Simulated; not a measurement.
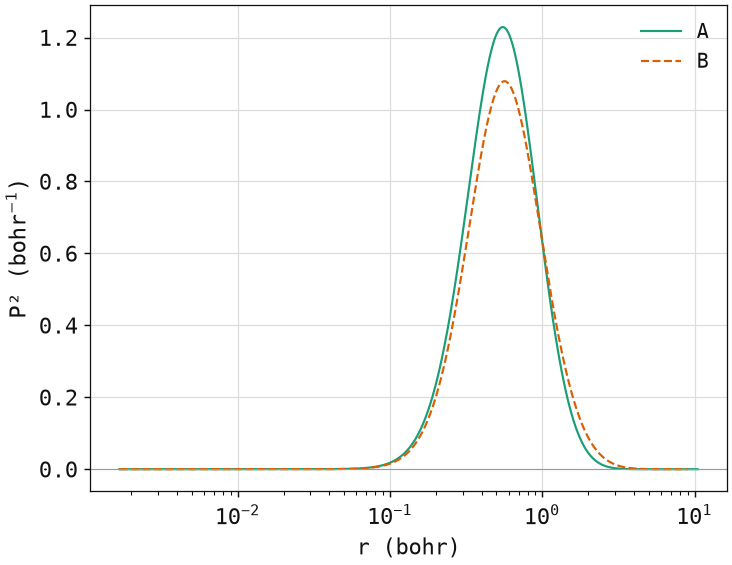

Atomic zinc (Zn) was computed in two configurations: [Ar] 3d10 4s2; [Ar] 3d8 4s2 4p2 (open shells shared over both j by 2j + 1). The calculation used the in-house radial solver at this level: Dirac Kohn-Sham, PBE, spin-unpolarised, spherical densities, point nucleus.

The plot shows P² of the 3d3/2 orbital in both runs (large components where relativistic).

**Which curve belongs to which run?**

A is [Ar] 3d8 4s2 4p2 (open shells shared over both j by 2j + 1) (⟨r⟩ = 0.795 bohr, eigenvalue −27.0 eV); B is [Ar] 3d10 4s2 (⟨r⟩ = 0.906 bohr, eigenvalue −10.4 eV). The orbital is smaller where the other electrons screen the nucleus less.

Timing: two timed runs behind this took 0.12 s of wall time each, on one thread (processor not recorded).
